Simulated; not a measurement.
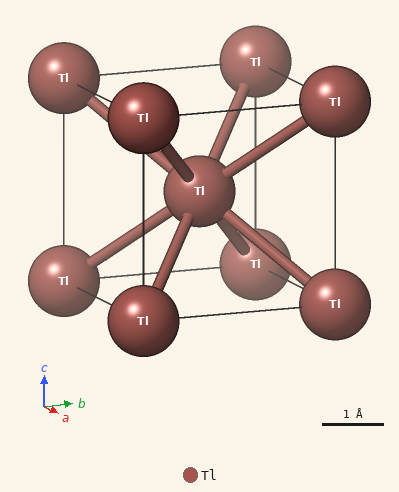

Figure 1. The structure (ball-and-stick view of the cell 2 times as large as that of the calculation, set on its symmetry axes, seen slightly off an axis). An atom can appear more than once, as a periodic image.

**Run report: Tl, single-point calculation**

The run: single-point calculation of Tl (Im-3m, 1 atom in the cell). Method and program: DFT, PBEsol, PAW with the program's default frozen-core files, scalar-relativistic, no spin polarisation.

Its volume is 0.71 times that of the source entry. It belongs to a series of runs on one base structure; here: volume scaled by 0.712, to set the pressure.

## The input
```yaml
crystal:
  lattice:
    - [-1.7201446607, 1.7201446607, 1.7201446607]
    - [1.7201446607, -1.7201446607, 1.7201446607]
    - [1.7201446607, 1.7201446607, -1.7201446607]
  atoms:
    - { symbol: Tl, position: [0.0, 0.0, 0.0] }
kpoints:
  mp_grid: { grid: [16, 16, 16] }
scf:
  occupations: { method: fermi_dirac, width: 0.1 }
hamiltonian:
  xc: pbesol
  pseudopotentials: { kind: paw }
output:
  forces: true
  stress: true
  eigenvalues: true
```

Hardware: 1 thread of Arm Neoverse V2, 112 GiB of memory available, shared host.

Command:
```bash
dft run input.yaml --threads 1 --pin off --max-ram 3584MiB --backend cpu --events-out ev --progress --plain --runs-dir out
```

## What the program printed
```
Engine: dft, aarch64-unknown-linux-gnu
Pseudopotentials: kind: paw
Pseudopotential: Tl, paw, valence charge 13, recommended cutoff 420 eV (normal), Tl.paw
Functional definition: PBEsol
  exchange = pbesol_x
  correlation = pbesol_c
Crystal: 1 atoms, lattice volume = 20.359 Å³
Basis set: ecut = 420 eV, 381 PW (Γ), exchange–correlation on 40×40×40 points (8 copies of the dense FFT grid, shifted against one another)
Bands: 11, of which v1, the nominal top of the filled ones, is band 7 counted from 1 (6 counted from 0)
Symmetry: 48 space group operations
Space group: Im-3m (ITA 229), of the structure as read, at distance tolerance 2.7e-5 Å
k-points: 145 of 4096
Non-local potential: Tl, projectors of the file, l = 0: 2, l = 1: 2, l = 2: 2, l = 3: 1
PAW form: soft (Blöchl's): semilocal exchange-correlation on the pseudo side does not see the compensation charge
PAW frozen core: Tl, regenerated for the run's functional, and the local potential with it (the file was generated under x = pbe(κ = 0.804, μ = 0.2195149727645171), c = pbe(β = 0.06672455060314922))
PAW one-centre angular grid: Tl, 590 points (default); XC on 64 Gauss nodes
Initial density: superposition of atomic densities (neutral atoms: chi_scale 0, normalization atom), corrected by the library's trained network
Initial wavefunctions: pseudopotential atomic-orbital guess
Functional: x = pbesol(κ = 0.804, μ = 0.12345679012345678), c = pbesol(β = 0.046)
SCF iter   1: F=—  HF=-11295.122108 eV  |F-HF|=—  |Δ(HF+E_count)|=         —  Δρ=1.86e-3  dr2=6.28e-4  ethr=1.77e-3  ⟨swp⟩=5.2  Hψ=10152  notcnv=0
preconditioner: auto → none  [metal: Δε(μ)=0.014 eV  Ē_g=19.992 eV  σ=0.100 eV  W_gap=0.03  n_scr=0 (ndim 8)  ℏωp=29.7 eV  f_vac=0.000  D(μ)=0.43/eV (n_scr^D=0)]
SCF iter   2: F=—  HF=-11295.121004 eV  |F-HF|=—  |Δ(HF+E_count)|=   1.10e-3  Δρ=7.14e-4  dr2=8.67e-5  ethr=4.83e-6  ⟨swp⟩=2.1  Hψ=3645  notcnv=0
SCF iter   3: F=—  HF=-11295.120980 eV  |F-HF|=—  |Δ(HF+E_count)|=   2.38e-5  Δρ=3.32e-4  dr2=2.12e-5  ethr=6.67e-7  ⟨swp⟩=2.0  Hψ=2502  notcnv=0
SCF iter   4: F=—  HF=-11295.120972 eV  |F-HF|=—  |Δ(HF+E_count)|=   8.80e-6  Δρ=5.52e-5  dr2=5.71e-7  ethr=1.63e-7  ⟨swp⟩=2.0  Hψ=2459  notcnv=0
SCF iter   5: F=—  HF=-11295.120971 eV  |F-HF|=—  |Δ(HF+E_count)|=   5.97e-8  Δρ=2.73e-5  dr2=1.59e-7  ethr=4.39e-9  ⟨swp⟩=1.2  Hψ=1704  notcnv=0
SCF iter   6: F=-11295.120971 eV  HF=-11295.120971 eV  |F-HF|=7.25e-9  |Δ(HF+E_count)|=   4.95e-8  Δρ=6.48e-6  dr2=9.42e-9  ethr=7.69e-10  ⟨swp⟩=4.7  Hψ=4892  notcnv=0
SCF 1 converged in 6 iterations: F = -11295.120971 eV  dr2 = 9.42e-9
  greatest PAW one-centre occupation: 0.961 electrons in one spin orbital (limit 2), on the Tl atom at site 0 (counted from 0), in its partial waves of l = 2
SCF converged after 6 iterations
Free energy (F): -11295.120971 eV
Harris-Foulkes:  -11295.120971 eV  (|F-HF|=7.25e-9)
Internal energy: -11295.107535 eV  (E = F + TS)
E sigma→0 (E₀):  -11295.114253 eV
Entropy (-TS):   -0.013436 eV (-13.436 meV/atom)
Fermi energy:    16.225451 eV
--- Per-component energies (eV) ---
  E_band       = 73.883050
  E_kinetic    = 339.032407
  E_local      = -669.604134  (includes V_loc(G=0)·N_el)
  E_nonlocal   = 319.446203
  E_hartree    = 252.508374
  E_xc         = -231.672323
  E_vxc        = -146.062304  (∫ρ·V_xc dr)
  E_paw        = -10017.723268  (= ΣΔE_a)
  E_vpaw       = -273.949033  (= ΣTr[D̂ρ^β])
  E_aug_tail   = 0.000034  (compensation charges beyond the density's cutoff)
  E_ewald      = -1287.133095
  E_core_change = 0.038265  (= ΣΔE_core)
  E_smearing   = -0.013436  (= −TS)
  E_closure    = -0.000000  (closes the sum)
  Σ components = -11295.120971   (vs F -11295.120971, Δ=0.00e0)
--- Forces (eV/Å), atoms counted from 1 ---
  atom   1  Tl    -0.00000000     0.00000000    -0.00000000
  max |Σ_I F_I| component: 1.15e-31 eV/Å
--- Stress (GPa, compression-positive) ---
       31.239722      -0.000000      -0.000000
        0.000000      31.239722       0.000000
       -0.000000      -0.000000      31.239722
  P = ⅓ Tr σ = 31.2397 GPa (312.397 kbar)
--- Band table (eV; the first three rows and the last of 145) ---
  k-point 0: bands = ["3.1772", "3.6174", "3.6174", "3.6174", "4.5514", "4.5514", "28.8818", "28.8818", "28.8818", "31.1990", "31.1990"]
  k-point 1: bands = ["3.2900", "3.5998", "3.6321", "3.6699", "4.5323", "4.5520", "28.4634", "28.8188", "28.9369", "30.1652", "30.6769"]
  k-point 2: bands = ["3.4654", "3.5499", "3.8220", "3.8293", "4.4893", "4.5538", "26.5013", "28.2598", "29.0897", "29.4253", "29.4627"]
  k-point 144: bands = ["2.9874", "2.9874", "5.0420", "5.0420", "5.0420", "16.9291", "17.3706", "17.3706", "17.3706", "24.0673", "24.0673"]
```

## Key numbers

```tsv
quantity	value
outcome	converged
space group (tolerance 0.01 Å)	Im-3m (229)
electrons treated	13
free energy	−11295.1210 eV
Fermi energy	16.225 eV
pressure	31.24 GPa
largest force (length of the vector)	under 0.001 eV/Å
wall time	1.8 s
peak memory	0.28 GiB
```

## Notes

Spin–orbit coupling is left out, which matters for Tl. The cell is under a pressure of 31 GPa at this level, so it is not at its equilibrium volume.
